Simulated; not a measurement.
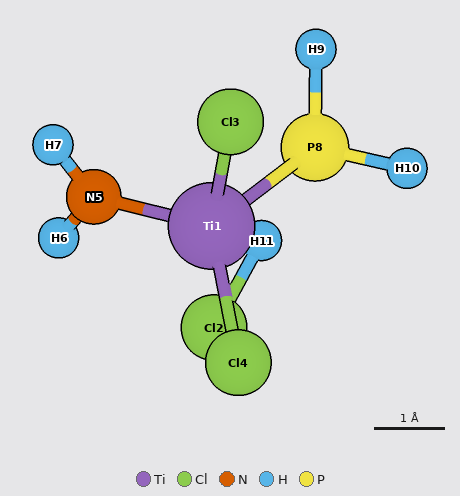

*The structure as given in the input (ball-and-stick view, seen at a tilt; atoms are numbered from 1 in the order of the input). Sticks mark near contacts.*

Bond lengths as drawn: Cl–H 1.46 Å, Cl–Ti 2.19 to 2.21 Å, H–N 1.03 Å, H–P 1.43 Å, N–Ti 1.85 Å and P–Ti 2.55 Å.

TiPNH5Cl3: molecular dynamics (part 1 of 4)

The run: molecular dynamics of TiPNH5Cl3. Method and program: RKS PBE/def2-SVP.

It belongs to a series of runs on one base structure; here: dynamics from the highest image of the converged band. Figures and captions count atoms from 1; the log counts them from 0 in places.

The input
```yaml
crystal:
  periodic: [false, false, false]
  atoms:
    - { symbol: Ti, position_ang: [0.244893, -0.447459, -0.301746] }
    - { symbol: Cl, position_ang: [-0.656835, -0.628777, 2.375757] }
    - { symbol: Cl, position_ang: [1.287787, -0.722553, -2.209425] }
    - { symbol: Cl, position_ang: [0.127791, 1.734232, 0.061769] }
    - { symbol: "N", position_ang: [-1.303595, -1.414991, -0.606005] }
    - { symbol: H, position_ang: [-2.094007, -1.401801, 0.050331] }
    - { symbol: H, position_ang: [-1.532191, -1.909386, -1.476052] }
    - { symbol: P, position_ang: [1.678041, -2.085987, 1.026689] }
    - { symbol: H, position_ang: [2.19709, -3.105269, 0.164276] }
    - { symbol: H, position_ang: [2.891858, -1.365628, 1.274999] }
    - { symbol: H, position_ang: [0.339568, -1.68098, 2.206207] }
basis:
  gaussian: { orbitals: def2-SVP }
hamiltonian:
  xc: pbe
md:
  timestep: 0.5
  n_steps: 200
  ensemble: nve
  temperature: 100.0
  initial_velocities: maxwell_boltzmann
  seed: 7208
```

Run on 4 threads of Arm Neoverse V1, 24 GiB of memory available, shared host.

Launched with:
```bash
dft run input.yaml --threads 4 --pin off --max-ram 5120MiB --backend cpu --events-out ev --progress --plain --runs-dir out
```

Log
```
Engine: dft, aarch64-unknown-linux-gnu
Functional definition: PBE
  parameter kappa = 0.804
  parameter beta = 0.06672455060314922
  exchange = pbe_x(kappa = kappa, mu = beta*pi^2/3)
  correlation = pbe_c(beta = beta)
1634 factors; their error is unknown
mean field evaluation 1: about -71492.6850 eV, gradient 6.7e1 eV
mean field evaluation 2: about -71406.6687 eV, gradient 1.7e2 eV
mean field evaluation 4: about -71450.8087 eV, gradient 1.7e2 eV
mean field evaluation 8: about -71502.2960 eV, gradient 1.5e-2 eV
mean field -71502.23213166 eV, -2627.6585648850 hartree, gradient 1.6e-5 eV, S^2 0.000000; 0 other end points of the search recorded, 0 dependent functions left out
the calculation of the forces begins
reference -71502.23222525 eV, -2627.6585683243 hartree; 50, 50 occupied and 92, 92 virtual orbitals, 1634 factors
md step     0: t =     0.00 fs  T =   100.0 K  F+E_penalty+E_count = -71502.23213166 eV  E_kin = 0.116334 eV  conserved = -71502.11579767 eV  (53 SCF iters)
these checks for a lower state are left out or cut short: starts, cluster_reference, orbital_swaps, neighbouring_geometries, increment
1634 factors; their error is unknown
mean field evaluation 16: about -71502.2301 eV, gradient 1.4e-1 eV
mean field -71502.23014962 eV, -2627.6584920464 hartree, gradient 2.1e-5 eV, S^2 0.000000; 0 other end points of the search recorded, 0 dependent functions left out
the calculation of the forces begins
reference -71502.23024319 eV, -2627.6584954848 hartree; 50, 50 occupied and 92, 92 virtual orbitals, 1634 factors
md step     1: t =     0.50 fs  T =    98.3 K  F+E_penalty+E_count = -71502.23014962 eV  E_kin = 0.114387 eV  conserved = -71502.11576242 eV  (35 SCF iters)
[... from here on the SCF iterations and repeated set-up lines of each step are left out, up to the last step ...]
md step     2: t =     1.00 fs  T =    93.7 K  F+E_penalty+E_count = -71502.22466334 eV  E_kin = 0.108973 eV  conserved = -71502.11569021 eV  (35 SCF iters)
md step     3: t =     1.50 fs  T =    87.0 K  F+E_penalty+E_count = -71502.21677409 eV  E_kin = 0.101175 eV  conserved = -71502.11559943 eV  (35 SCF iters)
md step     4: t =     2.00 fs  T =    79.4 K  F+E_penalty+E_count = -71502.20788765 eV  E_kin = 0.092378 eV  conserved = -71502.11550997 eV  (35 SCF iters)
md step     5: t =     2.50 fs  T =    72.2 K  F+E_penalty+E_count = -71502.19939846 eV  E_kin = 0.083960 eV  conserved = -71502.11543884 eV  (35 SCF iters)
md step     6: t =     3.00 fs  T =    66.2 K  F+E_penalty+E_count = -71502.19243026 eV  E_kin = 0.077036 eV  conserved = -71502.11539454 eV  (35 SCF iters)
md step     7: t =     3.50 fs  T =    62.2 K  F+E_penalty+E_count = -71502.18769356 eV  E_kin = 0.072316 eV  conserved = -71502.11537792 eV  (35 SCF iters)
md step     8: t =     4.00 fs  T =    60.2 K  F+E_penalty+E_count = -71502.18546184 eV  E_kin = 0.070077 eV  conserved = -71502.11538493 eV  (26 SCF iters)
md step     9: t =     4.50 fs  T =    60.4 K  F+E_penalty+E_count = -71502.18563071 eV  E_kin = 0.070221 eV  conserved = -71502.11540980 eV  (26 SCF iters)
md step    10: t =     5.00 fs  T =    62.2 K  F+E_penalty+E_count = -71502.18780713 eV  E_kin = 0.072359 eV  conserved = -71502.11544785 eV  (35 SCF iters)
md step    11: t =     5.50 fs  T =    65.2 K  F+E_penalty+E_count = -71502.19138634 eV  E_kin = 0.075890 eV  conserved = -71502.11549612 eV  (35 SCF iters)
md step    12: t =     6.00 fs  T =    68.8 K  F+E_penalty+E_count = -71502.19560542 eV  E_kin = 0.080054 eV  conserved = -71502.11555189 eV  (35 SCF iters)
md step    13: t =     6.50 fs  T =    72.2 K  F+E_penalty+E_count = -71502.19959181 eV  E_kin = 0.083981 eV  conserved = -71502.11561033 eV  (35 SCF iters)
md step    14: t =     7.00 fs  T =    74.6 K  F+E_penalty+E_count = -71502.20244034 eV  E_kin = 0.086776 eV  conserved = -71502.11566457 eV  (35 SCF iters)
md step    15: t =     7.50 fs  T =    75.3 K  F+E_penalty+E_count = -71502.20333638 eV  E_kin = 0.087634 eV  conserved = -71502.11570264 eV  (35 SCF iters)
md step    16: t =     8.00 fs  T =    73.9 K  F+E_penalty+E_count = -71502.20173446 eV  E_kin = 0.086022 eV  conserved = -71502.11571214 eV  (35 SCF iters)
md step    17: t =     8.50 fs  T =    70.4 K  F+E_penalty+E_count = -71502.19754777 eV  E_kin = 0.081865 eV  conserved = -71502.11568321 eV  (35 SCF iters)
md step    18: t =     9.00 fs  T =    65.0 K  F+E_penalty+E_count = -71502.19128787 eV  E_kin = 0.075673 eV  conserved = -71502.11561484 eV  (34 SCF iters)
md step    19: t =     9.50 fs  T =    58.9 K  F+E_penalty+E_count = -71502.18407124 eV  E_kin = 0.068553 eV  conserved = -71502.11551820 eV  (34 SCF iters)
md step    20: t =    10.00 fs  T =    53.3 K  F+E_penalty+E_count = -71502.17743833 eV  E_kin = 0.062022 eV  conserved = -71502.11541643 eV  (35 SCF iters)
md step    21: t =    10.50 fs  T =    49.6 K  F+E_penalty+E_count = -71502.17299105 eV  E_kin = 0.057652 eV  conserved = -71502.11533920 eV  (34 SCF iters)
md step    22: t =    11.00 fs  T =    48.7 K  F+E_penalty+E_count = -71502.17193739 eV  E_kin = 0.056626 eV  conserved = -71502.11531165 eV  (34 SCF iters)
md step    23: t =    11.50 fs  T =    51.0 K  F+E_penalty+E_count = -71502.17470095 eV  E_kin = 0.059355 eV  conserved = -71502.11534554 eV  (35 SCF iters)
md step    24: t =    12.00 fs  T =    56.1 K  F+E_penalty+E_count = -71502.18074470 eV  E_kin = 0.065312 eV  conserved = -71502.11543255 eV  (35 SCF iters)
md step    25: t =    12.50 fs  T =    62.9 K  F+E_penalty+E_count = -71502.18869390 eV  E_kin = 0.073145 eV  conserved = -71502.11554865 eV  (35 SCF iters)
md step    26: t =    13.00 fs  T =    69.7 K  F+E_penalty+E_count = -71502.19671214 eV  E_kin = 0.081051 eV  conserved = -71502.11566070 eV  (35 SCF iters)
md step    27: t =    13.50 fs  T =    75.0 K  F+E_penalty+E_count = -71502.20300261 eV  E_kin = 0.087262 eV  conserved = -71502.11574081 eV  (35 SCF iters)
md step    28: t =    14.00 fs  T =    77.8 K  F+E_penalty+E_count = -71502.20625436 eV  E_kin = 0.090482 eV  conserved = -71502.11577199 eV  (35 SCF iters)
md step    29: t =    14.50 fs  T =    77.5 K  F+E_penalty+E_count = -71502.20591385 eV  E_kin = 0.090162 eV  conserved = -71502.11575193 eV  (35 SCF iters)
md step    30: t =    15.00 fs  T =    74.4 K  F+E_penalty+E_count = -71502.20223069 eV  E_kin = 0.086539 eV  conserved = -71502.11569133 eV  (41 SCF iters)
md step    31: t =    15.50 fs  T =    69.2 K  F+E_penalty+E_count = -71502.19610605 eV  E_kin = 0.080498 eV  conserved = -71502.11560756 eV  (35 SCF iters)
md step    32: t =    16.00 fs  T =    63.0 K  F+E_penalty+E_count = -71502.18882453 eV  E_kin = 0.073305 eV  conserved = -71502.11551976 eV  (35 SCF iters)
md step    33: t =    16.50 fs  T =    57.0 K  F+E_penalty+E_count = -71502.18175301 eV  E_kin = 0.066309 eV  conserved = -71502.11544422 eV  (35 SCF iters)
md step    34: t =    17.00 fs  T =    52.2 K  F+E_penalty+E_count = -71502.17607859 eV  E_kin = 0.060687 eV  conserved = -71502.11539206 eV  (34 SCF iters)
md step    35: t =    17.50 fs  T =    49.2 K  F+E_penalty+E_count = -71502.17262810 eV  E_kin = 0.057260 eV  conserved = -71502.11536816 eV  (34 SCF iters)
md step    36: t =    18.00 fs  T =    48.5 K  F+E_penalty+E_count = -71502.17178547 eV  E_kin = 0.056414 eV  conserved = -71502.11537179 eV  (35 SCF iters)
md step    37: t =    18.50 fs  T =    49.9 K  F+E_penalty+E_count = -71502.17349923 eV  E_kin = 0.058101 eV  conserved = -71502.11539841 eV  (35 SCF iters)
md step    38: t =    19.00 fs  T =    53.2 K  F+E_penalty+E_count = -71502.17735428 eV  E_kin = 0.061913 eV  conserved = -71502.11544144 eV  (35 SCF iters)
md step    39: t =    19.50 fs  T =    57.7 K  F+E_penalty+E_count = -71502.18267489 eV  E_kin = 0.067180 eV  conserved = -71502.11549440 eV  (35 SCF iters)
md step    40: t =    20.00 fs  T =    62.8 K  F+E_penalty+E_count = -71502.18862696 eV  E_kin = 0.073074 eV  conserved = -71502.11555250 eV  (35 SCF iters)
md step    41: t =    20.50 fs  T =    67.6 K  F+E_penalty+E_count = -71502.19430190 eV  E_kin = 0.078690 eV  conserved = -71502.11561172 eV  (35 SCF iters)
md step    42: t =    21.00 fs  T =    71.5 K  F+E_penalty+E_count = -71502.19879052 eV  E_kin = 0.083125 eV  conserved = -71502.11566598 eV  (35 SCF iters)
md step    43: t =    21.50 fs  T =    73.6 K  F+E_penalty+E_count = -71502.20127844 eV  E_kin = 0.085572 eV  conserved = -71502.11570621 eV  (35 SCF iters)
md step    44: t =    22.00 fs  T =    73.5 K  F+E_penalty+E_count = -71502.20118690 eV  E_kin = 0.085466 eV  conserved = -71502.11572073 eV  (35 SCF iters)
md step    45: t =    22.50 fs  T =    71.0 K  F+E_penalty+E_count = -71502.19835318 eV  E_kin = 0.082655 eV  conserved = -71502.11569824 eV  (34 SCF iters)
md step    46: t =    23.00 fs  T =    66.7 K  F+E_penalty+E_count = -71502.19319562 eV  E_kin = 0.077561 eV  conserved = -71502.11563439 eV  (35 SCF iters)
md step    47: t =    23.50 fs  T =    61.2 K  F+E_penalty+E_count = -71502.18676913 eV  E_kin = 0.071232 eV  conserved = -71502.11553724 eV  (34 SCF iters)
md step    48: t =    24.00 fs  T =    56.0 K  F+E_penalty+E_count = -71502.18063002 eV  E_kin = 0.065202 eV  conserved = -71502.11542828 eV  (34 SCF iters)
md step    49: t =    24.50 fs  T =    52.6 K  F+E_penalty+E_count = -71502.17649785 eV  E_kin = 0.061160 eV  conserved = -71502.11533749 eV  (35 SCF iters)
md step    50: t =    25.00 fs  T =    52.0 K  F+E_penalty+E_count = -71502.17579568 eV  E_kin = 0.060504 eV  conserved = -71502.11529186 eV  (34 SCF iters)
md step    51: t =    25.50 fs  T =    54.9 K  F+E_penalty+E_count = -71502.17923201 eV  E_kin = 0.063925 eV  conserved = -71502.11530658 eV  (35 SCF iters)
md step    52: t =    26.00 fs  T =    61.2 K  F+E_penalty+E_count = -71502.18657780 eV  E_kin = 0.071201 eV  conserved = -71502.11537671 eV  (35 SCF iters)
md step    53: t =    26.50 fs  T =    69.8 K  F+E_penalty+E_count = -71502.19673335 eV  E_kin = 0.081252 eV  conserved = -71502.11548154 eV  (35 SCF iters)
md step    54: t =    27.00 fs  T =    79.5 K  F+E_penalty+E_count = -71502.20804677 eV  E_kin = 0.092455 eV  conserved = -71502.11559168 eV  (24 SCF iters)
md step    55: t =    27.50 fs  T =    88.6 K  F+E_penalty+E_count = -71502.21876706 eV  E_kin = 0.103088 eV  conserved = -71502.11567921 eV  (36 SCF iters)
md step    56: t =    28.00 fs  T =    96.1 K  F+E_penalty+E_count = -71502.22748124 eV  E_kin = 0.111756 eV  conserved = -71502.11572510 eV  (36 SCF iters)
md step    57: t =    28.50 fs  T =   101.2 K  F+E_penalty+E_count = -71502.23342018 eV  E_kin = 0.117698 eV  conserved = -71502.11572203 eV  (36 SCF iters)
md step    58: t =    29.00 fs  T =   103.9 K  F+E_penalty+E_count = -71502.23658072 eV  E_kin = 0.120906 eV  conserved = -71502.11567497 eV  (36 SCF iters)
md step    59: t =    29.50 fs  T =   104.9 K  F+E_penalty+E_count = -71502.23766323 eV  E_kin = 0.122066 eV  conserved = -71502.11559695 eV  (35 SCF iters)
md step    60: t =    30.00 fs  T =   105.2 K  F+E_penalty+E_count = -71502.23786977 eV  E_kin = 0.122364 eV  conserved = -71502.11550608 eV  (36 SCF iters)
md step    61: t =    30.50 fs  T =   105.9 K  F+E_penalty+E_count = -71502.23862149 eV  E_kin = 0.123201 eV  conserved = -71502.11542056 eV  (35 SCF iters)
md step    62: t =    31.00 fs  T =   108.2 K  F+E_penalty+E_count = -71502.24126974 eV  E_kin = 0.125915 eV  conserved = -71502.11535473 eV  (34 SCF iters)
md step    63: t =    31.50 fs  T =   113.1 K  F+E_penalty+E_count = -71502.24686580 eV  E_kin = 0.131549 eV  conserved = -71502.11531636 eV  (35 SCF iters)
md step    64: t =    32.00 fs  T =   121.0 K  F+E_penalty+E_count = -71502.25603254 eV  E_kin = 0.140726 eV  conserved = -71502.11530684 eV  (34 SCF iters)
md step    65: t =    32.50 fs  T =   132.0 K  F+E_penalty+E_count = -71502.26894102 eV  E_kin = 0.153619 eV  conserved = -71502.11532211 eV  (34 SCF iters)
md step    66: t =    33.00 fs  T =   146.1 K  F+E_penalty+E_count = -71502.28536701 eV  E_kin = 0.170010 eV  conserved = -71502.11535652 eV  (34 SCF iters)
md step    67: t =    33.50 fs  T =   162.8 K  F+E_penalty+E_count = -71502.30478039 eV  E_kin = 0.189376 eV  conserved = -71502.11540458 eV  (33 SCF iters)
md step    68: t =    34.00 fs  T =   181.4 K  F+E_penalty+E_count = -71502.32643530 eV  E_kin = 0.210973 eV  conserved = -71502.11546192 eV  (24 SCF iters)
md step    69: t =    34.50 fs  T =   201.1 K  F+E_penalty+E_count = -71502.34944763 eV  E_kin = 0.233924 eV  conserved = -71502.11552411 eV  (34 SCF iters)
md step    70: t =    35.00 fs  T =   221.2 K  F+E_penalty+E_count = -71502.37287126 eV  E_kin = 0.257286 eV  conserved = -71502.11558567 eV  (34 SCF iters)
md step    71: t =    35.50 fs  T =   240.8 K  F+E_penalty+E_count = -71502.39579072 eV  E_kin = 0.280153 eV  conserved = -71502.11563821 eV  (34 SCF iters)
md step    72: t =    36.00 fs  T =   259.4 K  F+E_penalty+E_count = -71502.41744705 eV  E_kin = 0.301774 eV  conserved = -71502.11567339 eV  (34 SCF iters)
md step    73: t =    36.50 fs  T =   276.5 K  F+E_penalty+E_count = -71502.43737910 eV  E_kin = 0.321697 eV  conserved = -71502.11568209 eV  (34 SCF iters)
md step    74: t =    37.00 fs  T =   292.2 K  F+E_penalty+E_count = -71502.45555492 eV  E_kin = 0.339895 eV  conserved = -71502.11565981 eV  (34 SCF iters)
md step    75: t =    37.50 fs  T =   306.7 K  F+E_penalty+E_count = -71502.47243085 eV  E_kin = 0.356821 eV  conserved = -71502.11561031 eV  (35 SCF iters)
md step    76: t =    38.00 fs  T =   320.9 K  F+E_penalty+E_count = -71502.48888445 eV  E_kin = 0.373337 eV  conserved = -71502.11554722 eV  (35 SCF iters)
md step    77: t =    38.50 fs  T =   335.7 K  F+E_penalty+E_count = -71502.50599845 eV  E_kin = 0.390507 eV  conserved = -71502.11549183 eV  (35 SCF iters)
md step    78: t =    39.00 fs  T =   351.8 K  F+E_penalty+E_count = -71502.52473104 eV  E_kin = 0.409265 eV  conserved = -71502.11546640 eV  (35 SCF iters)
md step    79: t =    39.50 fs  T =   369.7 K  F+E_penalty+E_count = -71502.54557060 eV  E_kin = 0.430084 eV  conserved = -71502.11548618 eV  (34 SCF iters)
md step    80: t =    40.00 fs  T =   389.2 K  F+E_penalty+E_count = -71502.56829811 eV  E_kin = 0.452744 eV  conserved = -71502.11555372 eV  (34 SCF iters)
md step    81: t =    40.50 fs  T =   409.4 K  F+E_penalty+E_count = -71502.59194743 eV  E_kin = 0.476290 eV  conserved = -71502.11565735 eV  (35 SCF iters)
md step    82: t =    41.00 fs  T =   429.1 K  F+E_penalty+E_count = -71502.61498031 eV  E_kin = 0.499204 eV  conserved = -71502.11577654 eV  (23 SCF iters)
md step    83: t =    41.50 fs  T =   446.7 K  F+E_penalty+E_count = -71502.63560685 eV  E_kin = 0.519718 eV  conserved = -71502.11588860 eV  (34 SCF iters)
md step    84: t =    42.00 fs  T =   460.9 K  F+E_penalty+E_count = -71502.65214489 eV  E_kin = 0.536170 eV  conserved = -71502.11597457 eV  (34 SCF iters)
md step    85: t =    42.50 fs  T =   470.5 K  F+E_penalty+E_count = -71502.66332173 eV  E_kin = 0.547298 eV  conserved = -71502.11602332 eV  (34 SCF iters)
md step    86: t =    43.00 fs  T =   474.9 K  F+E_penalty+E_count = -71502.66846192 eV  E_kin = 0.552431 eV  conserved = -71502.11603135 eV  (34 SCF iters)
md step    87: t =    43.50 fs  T =   474.1 K  F+E_penalty+E_count = -71502.66755337 eV  E_kin = 0.551553 eV  conserved = -71502.11600056 eV  (34 SCF iters)
md step    88: t =    44.00 fs  T =   468.7 K  F+E_penalty+E_count = -71502.66121303 eV  E_kin = 0.545275 eV  conserved = -71502.11593787 eV  (34 SCF iters)
md step    89: t =    44.50 fs  T =   459.6 K  F+E_penalty+E_count = -71502.65057405 eV  E_kin = 0.534721 eV  conserved = -71502.11585258 eV  (34 SCF iters)
md step    90: t =    45.00 fs  T =   448.2 K  F+E_penalty+E_count = -71502.63712483 eV  E_kin = 0.521368 eV  conserved = -71502.11575660 eV  (34 SCF iters)
md step    91: t =    45.50 fs  T =   435.7 K  F+E_penalty+E_count = -71502.62251881 eV  E_kin = 0.506858 eV  conserved = -71502.11566121 eV  (34 SCF iters)
md step    92: t =    46.00 fs  T =   423.6 K  F+E_penalty+E_count = -71502.60838650 eV  E_kin = 0.492810 eV  conserved = -71502.11557612 eV  (34 SCF iters)
md step    93: t =    46.50 fs  T =   413.2 K  F+E_penalty+E_count = -71502.59617265 eV  E_kin = 0.480663 eV  conserved = -71502.11550923 eV  (34 SCF iters)
md step    94: t =    47.00 fs  T =   405.3 K  F+E_penalty+E_count = -71502.58701559 eV  E_kin = 0.471552 eV  conserved = -71502.11546398 eV  (34 SCF iters)
md step    95: t =    47.50 fs  T =   400.8 K  F+E_penalty+E_count = -71502.58168461 eV  E_kin = 0.466243 eV  conserved = -71502.11544134 eV  (34 SCF iters)
md step    96: t =    48.00 fs  T =   399.8 K  F+E_penalty+E_count = -71502.58056585 eV  E_kin = 0.465126 eV  conserved = -71502.11544009 eV  (24 SCF iters)
md step    97: t =    48.50 fs  T =   402.5 K  F+E_penalty+E_count = -71502.58368733 eV  E_kin = 0.468230 eV  conserved = -71502.11545689 eV  (34 SCF iters)
md step    98: t =    49.00 fs  T =   408.6 K  F+E_penalty+E_count = -71502.59077338 eV  E_kin = 0.475286 eV  conserved = -71502.11548730 eV  (34 SCF iters)
md step    99: t =    49.50 fs  T =   417.6 K  F+E_penalty+E_count = -71502.60132154 eV  E_kin = 0.485797 eV  conserved = -71502.11552437 eV  (35 SCF iters)
md step   100: t =    50.00 fs  T =   429.1 K  F+E_penalty+E_count = -71502.61470986 eV  E_kin = 0.499150 eV  conserved = -71502.11556021 eV  (35 SCF iters)
md step   101: t =    50.50 fs  T =   442.5 K  F+E_penalty+E_count = -71502.63033001 eV  E_kin = 0.514744 eV  conserved = -71502.11558567 eV  (35 SCF iters)
md step   102: t =    51.00 fs  T =   457.4 K  F+E_penalty+E_count = -71502.64773381 eV  E_kin = 0.532141 eV  conserved = -71502.11559281 eV  (35 SCF iters)
md step   103: t =    51.50 fs  T =   473.8 K  F+E_penalty+E_count = -71502.66675207 eV  E_kin = 0.551173 eV  conserved = -71502.11557941 eV  (35 SCF iters)
md step   104: t =    52.00 fs  T =   491.7 K  F+E_penalty+E_count = -71502.68752864 eV  E_kin = 0.571977 eV  conserved = -71502.11555173 eV  (34 SCF iters)
md step   105: t =    52.50 fs  T =   511.4 K  F+E_penalty+E_count = -71502.71043046 eV  E_kin = 0.594907 eV  conserved = -71502.11552388 eV  (34 SCF iters)
md step   106: t =    53.00 fs  T =   533.2 K  F+E_penalty+E_count = -71502.73584087 eV  E_kin = 0.620327 eV  conserved = -71502.11551382 eV  (34 SCF iters)
md step   107: t =    53.50 fs  T =   557.3 K  F+E_penalty+E_count = -71502.76389934 eV  E_kin = 0.648363 eV  conserved = -71502.11553585 eV  (34 SCF iters)
```
